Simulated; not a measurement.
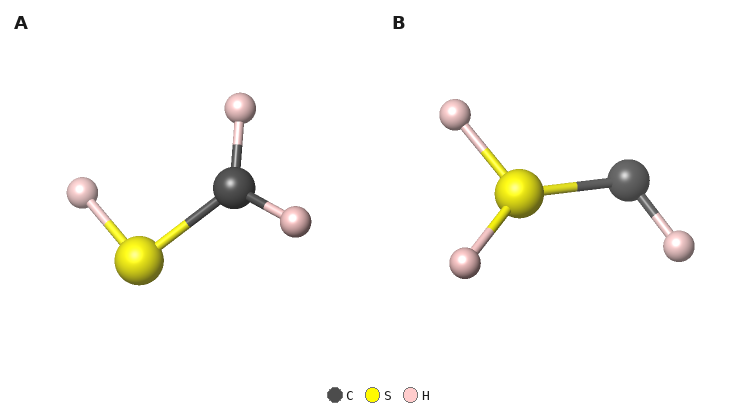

2 stationary structures of one formula. Charge +1, singlet. Geometries: PBE-D4/def2-SVP. Electronic energies: PBE-D4/def2-SVP, without zero-point energy. No frequency run is at hand to confirm each as a minimum.

### Which is lowest in energy, and by how much?

A is lowest (Cs); B lies 82.3 kcal/mol above it (Cs).

Of two timed runs behind this (inputs of 5 atoms), the shorter took 3.7 s of wall time and the longer 4.3 s, on 2 threads of Arm Neoverse V1. The hosts were shared, so the times are rough. The program was a development build.
